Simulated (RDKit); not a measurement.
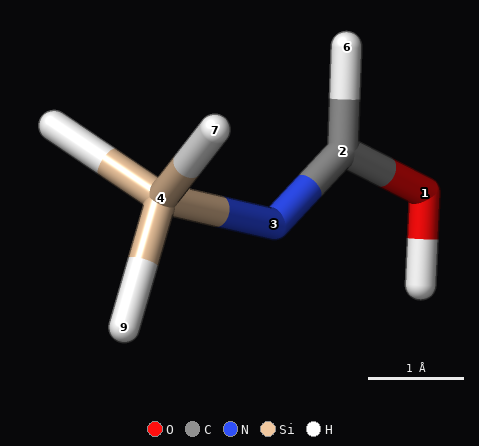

*The structure as given in the input (stick view, seen at a tilt; atoms are numbered from 1 in the order of the input).*

Bond lengths as drawn: C–H 1.09 Å, C–N 1.25 Å, C–O 1.33 Å, H–O 0.97 Å, H–Si 1.46 Å and N–Si 1.72 Å.

# CH$_{5}$NOSi: single-point calculation

- system: CH$_{5}$NOSi, SMILES OC=N[SiH3]
- method: UFF (RDKit 2026.09.1)

The geometry comes from this level: GFN2-xTB.

The input (run.py):
```python
import json
import numpy as np
from rdkit import Chem
from rdkit.Chem import AllChem
from rdkit.Chem import rdDetermineBonds

mol = Chem.MolFromXYZFile("mol.xyz")
rdDetermineBonds.DetermineBonds(mol, charge=0)
print("perceived SMILES:", Chem.MolToSmiles(Chem.RemoveHs(mol)))
symbols = [a.GetSymbol() for a in mol.GetAtoms()]
start = mol.GetConformer().GetPositions().copy()

ff = AllChem.UFFGetMoleculeForceField(mol)
e = ff.CalcEnergy()
g = np.array(ff.CalcGrad()).reshape(-1, 3)
print(f"UFF energy {e:.5f} kcal/mol, gradient norm {np.linalg.norm(g):.4f} kcal/mol/angstrom")
json.dump(dict(symbols=symbols, start=start.tolist(), energy=e, gradient=g.tolist()), open("results.json", "w"))
```

File mol.xyz:
```
9

O     -1.148870     2.128540     0.227990
C     -0.647940     0.927270     0.496460
N     -0.002630     0.271090    -0.349880
Si     0.748250    -1.279020    -0.292590
H     -0.926390     2.370690    -0.685360
H     -0.888170     0.639570     1.524940
H      1.750160    -1.350160     0.773260
H     -0.247020    -2.331850    -0.081280
H      1.362620    -1.376130    -1.613540
```

Machine: 1 thread of Intel Xeon @ 2.50GHz (Skylake/Cascade Lake), 64 GiB of memory available, shared host.

Command:
```bash
python run.py
```

Output:
```
perceived SMILES: O/C=N/[SiH3]
UFF energy 18.75624 kcal/mol, gradient norm 179.0289 kcal/mol/angstrom
```

Summary:

- outcome: converged
- total energy: 0.029890 hartree
- largest force: 5.896 eV/Å
- peak memory: 0.074 GiB

Timing: the RDKit run behind this (9 atoms in its input) took 0.24 s of wall time on one thread of Intel Xeon Platinum 8259CL (Skylake/Cascade Lake). The machine was shared with other jobs.
